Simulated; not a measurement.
# AlMoN3: the cost of one run

Method: DFT PBE, scalar-relativistic, plane waves, PAW.

**1. The structure to begin with**

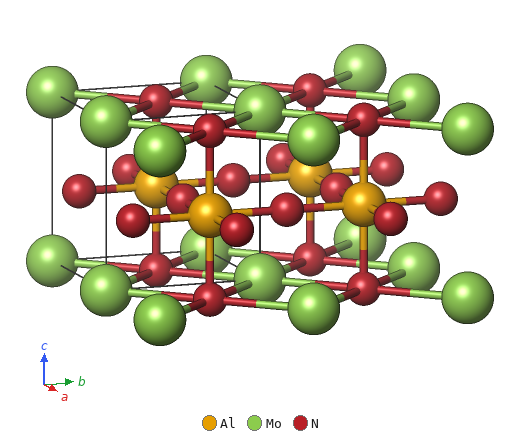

The starting structure, seen slightly off an axis (aluminium amber, molybdenum green, nitrogen red). 2×2×1 cells are drawn. Atoms on the faces are drawn again on the opposite ones.

As a file:

```cif
data_structure
_symmetry_space_group_name_H-M 'Pmmm'
_symmetry_Int_Tables_number 47
_cell_length_a 3.7271
_cell_length_b 3.8473
_cell_length_c 4.0503
_cell_angle_alpha 90.000
_cell_angle_beta 90.000
_cell_angle_gamma 90.000
_cell_volume 58.08
loop_
_atom_site_label
_atom_site_type_symbol
_atom_site_symmetry_multiplicity
_atom_site_Wyckoff_symbol
_atom_site_fract_x
_atom_site_fract_y
_atom_site_fract_z
_atom_site_occupancy
Al1 Al 1 h 0.50000 0.50000 0.50000 1
Mo1 Mo 1 a 0.00000 0.00000 0.00000 1
N1 N 1 g 0.00000 0.50000 0.50000 1
N2 N 1 f 0.50000 0.50000 0.00000 1
N3 N 1 d 0.50000 0.00000 0.50000 1
```

Recipe of the guess: species swapped into a database cell of TiPbO3 (Pmmm, No. 47), with Al on the Ti sites, Mo on the Pb sites and N on the O sites. Its size is a rough estimate.

**2. A first look at the guess**

File input.yaml:

```yaml
crystal:
  lattice:
    - [3.72710581, 0.0, 0.0]
    - [0.0, 3.84733502, 0.0]
    - [0.0, 0.0, 4.05028191]
  atoms:
    - { symbol: Al, position: [0.5, 0.5, 0.5] }
    - { symbol: Mo, position: [0.0, 0.0, 0.0], spin: 1.0 }
    - { symbol: "N", position: [0.0, 0.5, 0.5] }
    - { symbol: "N", position: [0.5, 0.5, 0.0] }
    - { symbol: "N", position: [0.5, 0.0, 0.5] }
basis:
  ecutwfc: 420
kpoints:
  mp_grid: { grid: [6, 4, 4] }
hamiltonian:
  xc: pbe
scf:
  occupations: { method: gaussian, width: 0.1 }
  lower_state_search: "off"
output:
  forces: true
  stress: true
  eigenvalues: true
  populations: true
magnetization:
  spin_polarized: true
```

Launch:

```
> dft run input.yaml --threads 1 --pin off --max-ram 2560MiB --backend cpu --events-out ev --progress --plain --runs-dir out
```

Q: Estimate wall time and peak memory on 1 thread of Intel Xeon at 2.70GHz, shared host.

About 15 s, with a peak of 0.4 GiB.
